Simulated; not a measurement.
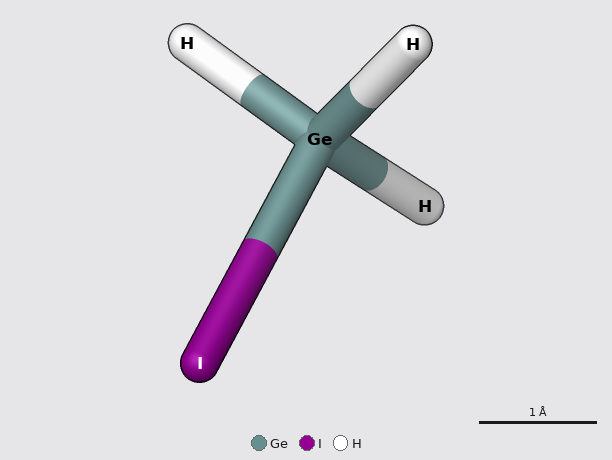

Starting geometry of the run.

The calculation was set up as follows.

```yaml
crystal:
  periodic: [false, false, false]
  atoms:
    - {symbol: Ge, position_ang: [-0.009335, 0.021044, -0.230426]}
    - {symbol: I, position_ang: [0.205697, -0.377097, 2.242655]}
    - {symbol: H, position_ang: [-0.354624, 1.499913, -0.431655]}
    - {symbol: H, position_ang: [-1.128151, -0.887971, -0.748800]}
    - {symbol: H, position_ang: [1.336313, -0.329489, -0.873174]}
basis:
  gaussian: {orbitals: def2-SVP}
hamiltonian: {xc: {name: BLYP}}
md: {timestep: 2 fs, n_steps: 20, ensemble: nve, temperature: 700, initial_velocities: maxwell_boltzmann, seed: 695}
```

It was started with:

```sh
dft run in.yaml --threads 4 --pin off --events-out ev --progress --plain --max-ram 10444MiB
```

What the program printed (its end):

```
mean field -64661.09002482 eV, -2376.2512295511 hartree, gradient 5.3e-5 eV, S^2 0.000000; 1 other end points of the search recorded, 0 dependent functions left out
the calculation of the forces begins
reference -64661.09032480 eV, -2376.2512405752 hartree; 30, 30 occupied and 43, 43 virtual orbitals, 841 factors
md step    20: t =    40.00 fs  T =   505.3 K  F+E_penalty+E_count = -64661.09002482 eV  E_kin = 0.195926 eV  conserved = -64660.89409835 eV  (24 SCF iters)
Total energy: -64661.09032480 eV, -2376.2512405752 hartree
Atom 0 at    -0.008401     0.028193    -0.288449 Å, force    -0.384356     0.382213     0.286834 eV/Å
Atom 1 at     0.206917    -0.381845     2.275667 Å, force     0.209558    -0.023680    -0.148523 eV/Å
Atom 2 at    -0.454650     1.567170    -0.324603 Å, force     0.311537    -0.695547    -0.243061 eV/Å
Atom 3 at    -1.236486    -0.904656    -0.608199 Å, force     0.389986     0.216007    -0.238580 eV/Å
Atom 4 at     1.323720    -0.297377    -1.096212 Å, force    -0.526725     0.121007     0.343330 eV/Å
Dipole moment:    -0.012122     0.050685    -0.404520 e Å
```

The calculation finished and met its thresholds.

Timing: the calculation behind this (5 atoms in its input) took 8.5 s (wall time) on 4 threads of Intel Xeon Platinum 8488C. The host was shared with other jobs. The program was a development build.
